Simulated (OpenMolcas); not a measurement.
**[SiH3]− (SMILES [SiH3-]), step by step**

We compute the energy (HF/ANO-R0), then the energy (CASSCF(2,2)/ANO-R1), then an energy scan (CASPT2(2,2)/ANO-R1), then an energy scan (SC-NEVPT2(2,2)/ANO-R1), then an energy scan (MC-PDFT[tPBE](2,2)/ANO-R1) of [SiH3]−. 

The results are computed with OpenMolcas 26.06.

## Step 1: Starting point

[SiH3]−: 4 atoms, total charge -1, spin state singlet. As SMILES, `[SiH3-]`. The shape is that of a PBE0-D4/def2-TZVPD optimisation.

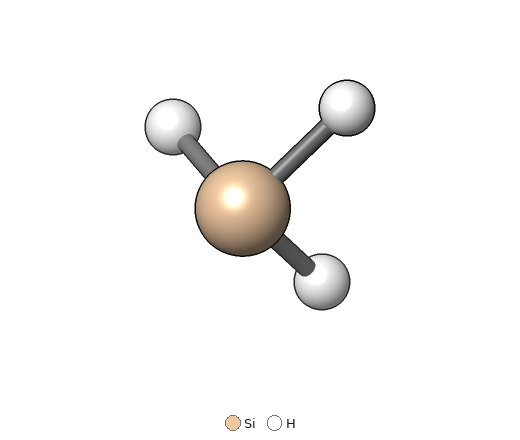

Viewed from a chosen angle; silicon light orange, hydrogen white.

## Step 2: The energy at HF/ANO-R0 (sfX2C) (run 1)

Input file geom.xyz:

```xyz
4

Si     0.539700    -0.050700    -0.300900
H      0.426600     0.622300     1.085900
H     -0.298500    -1.283700     0.106800
H     -0.667800     0.712200    -0.891800
```

Input file step1.inp:

```
&GATEWAY
  COORD = geom.xyz
  BASIS = ANO-R0
  GROUP = NoSym

&SEWARD

&SCF
  CHARGE = -1
  PRORBITALS = 0

&LOCALISATION
  OCCUPIED
  FREEZE
  PIPEK-MEZEY

&LOCALISATION
  FILEORB = $Project.LocOrb
  VIRTUAL
  PIPEK-MEZEY
```

Launch:

```sh
$ export MOLCAS_MEM=1860
$ pymolcas step1.inp > step1.log
```

What it wrote, cut to the lines that bear on the results:

```text
--- Start Module: gateway ---
[...]
--- Stop Module: gateway /rc=_RC_ALL_IS_WELL_ ---
[...]
      Basis functions           12
[...]
       Convergence after  10 Iterations
[...]
::    Total SCF energy                               -291.0308738052
[...]
      Total spin, S                                     0.0000000000
[...]
      Total electronic charge=   18.000000
      Total            charge=   -1.000000
[...]
      Dipole Moment (debye):
      Origin of the operator (angstrom)=    0.4695   -0.0441   -0.2618
                   X=  1.8978E+00               Y= -1.7838E-01               Z= -1.0579E+00           Total=  2.1801E+00
      Center of Charge (angstrom)
[...]
--- Start Module: localisation ---
[...]
--- Stop Module: localisation /rc=_RC_ALL_IS_WELL_ ---
--- Start Module: localisation ---
[...]
--- Stop Module: localisation /rc=_RC_ALL_IS_WELL_ ---
[...]
```

It took 2.9 s on 1 thread of Intel Xeon Platinum 8259CL at 2.50GHz (Skylake/Cascade Lake), shared host; peak memory 0.38 GiB.

## Step 3: The energy at CASSCF(2,2)/ANO-R1 (sfX2C) (run 2)

geom.xyz is that of step 2.

Input file step2.inp:

```
* H3Si CASSCF

&GATEWAY
 Coord=geom.xyz
 Basis=ANO-R0
 Group=NoSym

&SEWARD

&RASSCF
 FileOrb=$CurrDir/step1.LocOrb
 Alter=2
 1 7 9
 1 10 12
 Spin=1
 Nactel=2 0 0
 Inactive=8
 Ras2=2
 OrbListing=Nothing
>>> COPY $Project.RunFile RUNFIL1
>>> COPY $Project.RasOrb INPORB

&GATEWAY
 Coord=geom.xyz
 Basis=ANO-R1
 Group=NoSym

&SEWARD
>>> COPY $Project.RunFile RUNFIL2

&EXPBAS

&RASSCF
 FileOrb=$Project.ExpOrb
 Spin=1
 Nactel=2 0 0
 Inactive=8
 Ras2=2
 OrbListing=Nothing
```

Launch:

```sh
$ export MOLCAS_MEM=1860
$ pymolcas step2.inp > step2.log
```

What it wrote, cut to the lines that bear on the results:

```text
--- Start Module: gateway ---
[...]
      Basis functions           12
[...]
      Number of active orbitals                  2
[...]
      Spin quantum number                      0.0
[...]
      Active orbitals                            2
[...]
      Number of CSFs                             3
[...]
      Number of root(s) required                 1
[...]
      Convergence after 13 iterations
[...]
      printout of CI-coefficients larger than  0.05 for root  1
      energy=    -291.038447
      conf/sym  11     Coeff  Weight
             1  20   0.99445 0.98893
             3  02  -0.10523 0.01107
      Natural orbitals and occupation numbers for root  1
      sym 1:   1.977854   0.022146
      ************************************************************************************************************************
      *                                                    Final results                                                     *
[...]
::    RASSCF root number  1 Total energy:   -291.03844658
[...]
      Basis functions           33
[...]
      Convergence after 18 iterations
[...]
::    RASSCF root number  1 Total energy:   -291.24608871
[...]
      Total electronic charge=   18.000000
      Total            charge=   -1.000000
[...]
```

Run time: 6.6 s. Hardware: 1 thread of Intel Xeon Platinum 8259CL at 2.50GHz (Skylake/Cascade Lake), shared host; peak memory 0.38 GiB.

## Step 4: An energy scan at CASPT2(2,2)/ANO-R1 (sfX2C, ipea shift 0.25 Eh, pt2 variant SS) (run 3)

Input file step3.inp:

```
>>> COPY $CurrDir/step2.RasOrb $Project.RasOrb
>>> ForEach K in (1, 2, 3, 4, 5, 6, 7, 8, 9)

&GATEWAY
  Coord=$CurrDir/point$K.xyz
  Basis=ANO-R1
  Group=NoSym

&SEWARD

&RASSCF
  FileOrb=$Project.RasOrb
  Spin=1
  Nactel=2 0 0
  Inactive=8
  Ras2=2
  OrbListing=Nothing

&CASPT2
  Imaginary=0.2
  Frozen=5
>>> EndDo
```

Launch:

```sh
$ export MOLCAS_MEM=1860
$ pymolcas step3.inp > step3.log
```

What it wrote:

```text
--- Start Module: gateway ---

                                              &GATEWAY

                       available to each process: 1.9 GB of memory, 1 thread

++    Symmetry information:
      ---------------------

                    Character Table for C1

                             E
                    a        1  x, y, xy, Rz, z, xz, Ry, yz, Rx, I
--

++    Basis set information:
      ----------------------

      Basis set label: SI.ANO-R...4S3P1D.

      Electronic valence basis set:
      ------------------
      Associated Effective Charge  14.000000 au
      Associated Actual Charge     14.000000 au
      Nuclear Model: Finite nucleus - Gaussian distribution
        Gaussian exponent, Xi/bohr**(-2):  4.34677E+08

      Shell  nPrim  nBasis  Cartesian Spherical Contaminant
         s      16       4        X
         p      11       3        X
         d       7       1                 X

      Basis set label: H.ANO-R...2S1P.

      Electronic valence basis set:
      ------------------
      Associated Effective Charge   1.000000 au
      Associated Actual Charge      1.000000 au
      Nuclear Model: Finite nucleus - Gaussian distribution
        Gaussian exponent, Xi/bohr**(-2):  2.12482E+09

      Shell  nPrim  nBasis  Cartesian Spherical Contaminant
         s       7       2        X
         p       4       1        X
--

++    Molecular structure info:
      -------------------------

                    ************************************************
                    **** Cartesian Coordinates / bohr, angstrom ****
                    ************************************************

     Center  Label                x              y              z                     x              y              z
        1      SI1              0.998505       0.031415      -0.306457              0.528386       0.016624      -0.162170
        2      H2               0.806157       1.175977       2.052054              0.426600       0.622300       1.085900
        3      H3              -0.585464      -2.298618       0.463984             -0.309814      -1.216376       0.245530
        4      H4              -1.283339       1.473087      -1.423096             -0.679114       0.779524      -0.753070

                    ***************************************
                    *    InterNuclear Distances / bohr    *
                    ***************************************

               1 SI1           2 H2            3 H3            4 H4
    1 SI1      0.000000
    2 H2       2.628610        0.000000
    3 H3       2.920888        4.065879        0.000000
    4 H4       2.920978        4.065825        4.274793        0.000000

                    *******************************************
                    *    InterNuclear Distances / angstrom    *
                    *******************************************

               1 SI1           2 H2            3 H3            4 H4
    1 SI1      0.000000
    2 H2       1.391001        0.000000
    3 H3       1.545667        2.151571        0.000000
    4 H4       1.545715        2.151542        2.262123        0.000000

                    **************************************
                    *    Valence Bond Angles / degree    *
                    **************************************
                          Atom centers                 Phi
                      2 H2       1 SI1      3 H3        94.07
                      2 H2       1 SI1      4 H4        94.07
                      3 H3       1 SI1      4 H4        94.07
--

            Nuclear Potential Energy             15.63781746 au

--- Stop Module: gateway /rc=_RC_ALL_IS_WELL_ ---

--- Start Module: seward ---

                                              &SEWARD

                       available to each process: 1.9 GB of memory, 1 thread

               SEWARD will generate:
                  Multipole Moment integrals up to order  2
                  Kinetic Energy integrals
                  Nuclear Attraction integrals (finite nuclei - Gaussian type)
                  One-Electron Hamiltonian integrals
                  Velocity integrals
                  Relativistic X2C integrals
                  Orbital angular momentum around (  0.8666   0.0397  -0.2410 )
                  Velocity quadrupole around (  0.8666   0.0397  -0.2410 )
                  Atomic mean-field integrals
                  Two-Electron Repulsion integrals

                   Integrals are discarded if absolute value <: 1.00E-14
                   Integral cutoff threshold is set to       <: 1.00E-16

            Nuclear Potential Energy             15.63781746 au

      Basis set specifications :
      Symmetry species         a
      Basis functions           33

--- Stop Module: seward /rc=_RC_ALL_IS_WELL_ ---
--- Module seward spent 1 second ---

--- Start Module: rasscf ---

                                              &RASSCF

                       available to each process: 1.9 GB of memory, 1 thread

      Header of the ONEINT file:
      --------------------------

      OrdInt status: non-squared

      Cartesian coordinates in angstrom:
      -----------------------------------------------------
      No.  Label        X            Y            Z
      -----------------------------------------------------
       1   SI1        0.52838600   0.01662400  -0.16217000
       2   H2         0.42660000   0.62230000   1.08590000
       3   H3        -0.30981400  -1.21637600   0.24553000
       4   H4        -0.67911400   0.77952400  -0.75307000
      -----------------------------------------------------
      Nuclear repulsion energy =   15.63781746

[... 77 lines left out ...]
      Convergence after 14 iterations
[... 12 lines left out ...]
      conf/sym  11     Coeff  Weight
[... 14 lines left out ...]
      RASSCF energy for state  1                   -291.23627966
[... 42 lines left out ...]
      Dipole Moment (debye):
[... 106 lines left out ...]
      Imaginary shift                            0.20
[... 51 lines left out ...]
      Total energy:            -291.3478988633
[... 245 lines left out ...]
                                         RASSCF iterations: Energy and convergence statistics
[... 21 lines left out ...]
      energy=    -291.246095
[... 11 lines left out ...]
++    Final optimization conditions:
[... 17 lines left out ...]
      Von Neumann Entropy (Root   1) =  0.08032
[... 94 lines left out ...]
 ###    WARNING: User changed nr of frozen orbitals.                         ###
[... 89 lines left out ...]
      Reference energy:        -291.2460950472
[... 178 lines left out ...]
      Nuclear repulsion energy =   14.62300636
[... 89 lines left out ...]
      printout of CI-coefficients larger than  0.05 for root  1
[... 9 lines left out ...]
      *                                                    Final results                                                     *
[... 19 lines left out ...]
::    RASSCF root number  1 Total energy:   -291.24422675
[... 83 lines left out ...]
      Spin density orbitals for root   1 are written to the SPDORB.1 file
[... 98 lines left out ...]
  FINAL CASPT2 RESULT:
[... 30 lines left out ...]
::    CASPT2 Root  1     Total energy:   -291.35358971
[... 236 lines left out ...]
      Note: transformation to natural orbitals
[... 8 lines left out ...]
      Natural orbitals and occupation numbers for root  1
[... 20 lines left out ...]
      Final state energy(ies):
[... 85 lines left out ...]
      Natural orbitals for root   1 are written to the RASORB.1 file
[... 72 lines left out ...]
 Compute H0 matrices for state    1
[... 34 lines left out ...]
      Reference weight:           0.94706
[... 251 lines left out ...]
      Convergence after 13 iterations
[... 12 lines left out ...]
      conf/sym  11     Coeff  Weight
[... 14 lines left out ...]
      RASSCF energy for state  1                   -291.21300789
[... 42 lines left out ...]
      Dipole Moment (debye):
[... 107 lines left out ...]
      Imaginary shift                            0.20
[... 50 lines left out ...]
      Total energy:            -291.3184077438
[... 243 lines left out ...]
                                         RASSCF iterations: Energy and convergence statistics
[... 21 lines left out ...]
      energy=    -291.191562
[... 11 lines left out ...]
++    Final optimization conditions:
[... 17 lines left out ...]
      Von Neumann Entropy (Root   1) =  0.25145
[... 94 lines left out ...]
 ###    WARNING: User changed nr of frozen orbitals.                         ###
[... 88 lines left out ...]
      Reference energy:        -291.1915622568
[... 178 lines left out ...]
      Nuclear repulsion energy =   12.51460155
[... 89 lines left out ...]
      printout of CI-coefficients larger than  0.05 for root  1
[... 9 lines left out ...]
      *                                                    Final results                                                     *
[... 19 lines left out ...]
::    RASSCF root number  1 Total energy:   -291.17199588
[... 83 lines left out ...]
      Spin density orbitals for root   1 are written to the SPDORB.1 file
[... 98 lines left out ...]
  FINAL CASPT2 RESULT:
[... 30 lines left out ...]
::    CASPT2 Root  1     Total energy:   -291.27378021
[... 236 lines left out ...]
      Note: transformation to natural orbitals
[... 8 lines left out ...]
      Natural orbitals and occupation numbers for root  1
[... 20 lines left out ...]
      Final state energy(ies):
[... 85 lines left out ...]
      Natural orbitals for root   1 are written to the RASORB.1 file
[... 72 lines left out ...]
 Compute H0 matrices for state    1
[... 34 lines left out ...]
      Reference weight:           0.94910
[... 251 lines left out ...]
      Convergence after 16 iterations
[... 12 lines left out ...]
      conf/sym  11     Coeff  Weight
[... 14 lines left out ...]
      RASSCF energy for state  1                   -291.13794915
[... 42 lines left out ...]
      Dipole Moment (debye):
[... 38 lines left out ...]
        SI1          H3             0.804
      -------------------------------------------------------------------------------------
      NBO located      1.608 electrons involved in    1 bonds.
      NBO located      0.974 non-bonded electrons on atom SI1
      NBO located      0.998 non-bonded electrons on atom SI1
      NBO located      1.000 non-bonded electrons on atom SI1
      NBO located      1.000 non-bonded electrons on atom SI1
      NBO located      1.000 non-bonded electrons on atom SI1
      NBO located      0.916 non-bonded electrons on atom H2
      The remaining    2.261 electrons are to be considered as diffuse
--

--

      Average orbitals are written to the RASORB file
      Natural orbitals for root   1 are written to the RASORB.1 file
      Spin density orbitals for root   1 are written to the SPDORB.1 file

--- Stop Module: rasscf /rc=_RC_ALL_IS_WELL_ ---
--- Module rasscf spent 1 second ---

--- Start Module: caspt2 ---

                                              &CASPT2

                       available to each process: 1.9 GB of memory, 1 thread

 ###############################################################################
 ###    WARNING: User changed nr of frozen orbitals.                         ###
 ###############################################################################

++    Wave function specifications:
      -----------------------------

      Number of closed shell electrons           6
      Number of electrons in active shells       2
      Max number of holes in RAS1 space          0
      Max number of electrons in RAS3 space      0
      Number of inactive orbitals                3
      Number of active orbitals                  2
      Number of secondary orbitals              23
      Spin quantum number                      0.0
      State symmetry                             1
      Number of CSFs                             3
      Number of CASSCF root(s) available         1
      CASPT2 state passed to geometry opt.       1
      A file JOBMIX will be created
      This is a CASSCF or RASSCF reference function
--

++    Orbital specifications:
      -----------------------

      Symmetry species                           1
                                                 a
      Frozen orbitals                            5
      Inactive orbitals                          3
      Active orbitals                            2
      Secondary orbitals                        23
      Deleted orbitals                           0
      Number of basis functions                 33
--

++    CASPT2 specifications:
      ----------------------

      Type of calculation                        SS-CASPT2
      Fock operator                              state-specific
      IPEA shift                                 0.25
      Real shift                                 0.00
      Imaginary shift                            0.20
      The input orbitals will be transformed to quasi-canonical
--

--------------------------------------------------------------------------------
 Estimated memory requirements:
  POLY3 :                   250070
  RHS:                      254883
  SIGMA :                   256624
  PRPCTL:                        0
 Available workspace:    232490806

++ CASPT2 computation for group   1

********************************************************************************
 Multi-State initialization phase begins for group   1
--------------------------------------------------------------------------------
********************************************************************************
 Compute H0 matrices for state    1
--------------------------------------------------------------------------------
--------------------------------------------------------------------------------
 H0 matrices have been computed.

********************************************************************************
  CASPT2 EQUATION SOLUTION
--------------------------------------------------------------------------------

  Total nr of CASPT2 parameters:
   Before reduction:        7865
   After  reduction:        6613

 Variance of |WF0>:       0.2151810873

 The contributions to the second order correlation energy in atomic units.
-----------------------------------------------------------------------------------------------------------------------------
  IT.      VJTU        VJTI        ATVX        AIVX        VJAI        BVAT        BJAT        BJAI        TOTAL       RNORM
-----------------------------------------------------------------------------------------------------------------------------
   1     0.000000   -0.000454   -0.000000   -0.000900   -0.005081   -0.007535   -0.004549   -0.079192   -0.097711    0.006545
   2     0.000000   -0.000483   -0.000000   -0.000881   -0.005071   -0.007579   -0.004565   -0.079247   -0.097827    0.002230
   3     0.000000   -0.000491   -0.000000   -0.000871   -0.005053   -0.007573   -0.004550   -0.079207   -0.097745    0.000404
   4     0.000000   -0.000490   -0.000000   -0.000873   -0.005058   -0.007573   -0.004546   -0.079202   -0.097742    0.000112
   5     0.000000   -0.000490   -0.000000   -0.000872   -0.005058   -0.007573   -0.004547   -0.079204   -0.097745    0.000019
   6     0.000000   -0.000490   -0.000000   -0.000872   -0.005057   -0.007573   -0.004547   -0.079205   -0.097745    0.000006
   7     0.000000   -0.000490   -0.000000   -0.000872   -0.005057   -0.007573   -0.004547   -0.079205   -0.097745    0.000001
-----------------------------------------------------------------------------------------------------------------------------

  FINAL CASPT2 RESULT:

      Reference energy:        -291.1379491481
      E2 (Non-variational):      -0.0977446719
      Shift correction:          -0.0012210266
      E2 (Variational):          -0.0989656985
      Total energy:            -291.2369148466
      Residual norm:              0.0000003899
      Reference weight:           0.95028

      Contributions to the CASPT2 correlation energy
      Active & Virtual Only:         -0.0075731353
      One Inactive Excited:          -0.0054195055
      Two Inactive Excited:          -0.0847520311

++ Denominators, etc.
--------------------------------------------------------------------------------------------------------------
 Report on small energy denominators, large coefficients, and large energy contributions.
CASE  SYMM ACTIVE-MIX  NON-ACTIVE INDICES          DENOMINATOR     RHS VALUE       COEFFICIENT     CONTRIBUTION
VJAIP    1  Mu1.0001  Se1.013 In1.008 In1.008       1.27688335      0.01775620     -0.02516009     -0.00044675
VJAIP    1  Mu1.0001  Se1.018 In1.008 In1.008       1.44519899     -0.02840237      0.02598375     -0.00073800
BVATP    1  Mu1.0001  Se1.023 Se1.023               2.79201227     -0.08222693      0.02930006     -0.00240925
[... 12 lines of this table left out ...]
BJAIM    1  Se1.014 In1.007 Se1.015 In1.008         1.52162286      0.04006691     -0.02587197     -0.00103661
--

   (Skipping property calculation,
    use PROP keyword to activate)
--

  Total CASPT2 energies:
::    CASPT2 Root  1     Total energy:   -291.23691485

  A NEW JOBIPH FILE NAMED 'JOBMIX' IS PREPARED.
********************************************************************************
--- Stop Module: caspt2 /rc=_RC_ALL_IS_WELL_ ---

>>> END FOREACH

.##################.
.# Happy landing! #.
.##################.

    Timing: Wall=32.28 User=25.92 System=5.92
```

Wall time 33 s (1 thread of Intel Xeon Platinum 8259CL at 2.50GHz (Skylake/Cascade Lake), shared host); peak memory 0.38 GiB.

The scan, from its lowest point:

```tsv
H2–Si1 (Å)	energy (kJ/mol)
1.391	22.8
1.546	0.0
1.700	7.9
1.932	43.6
2.241	100.3
2.628	162.1
3.091	217.4
3.709	267.9
4.637	314.2
```

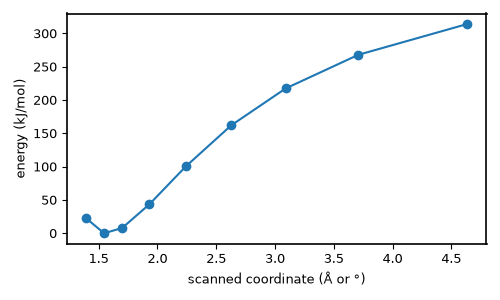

Energy along the scan.

(Continued in part 2 of 3.)
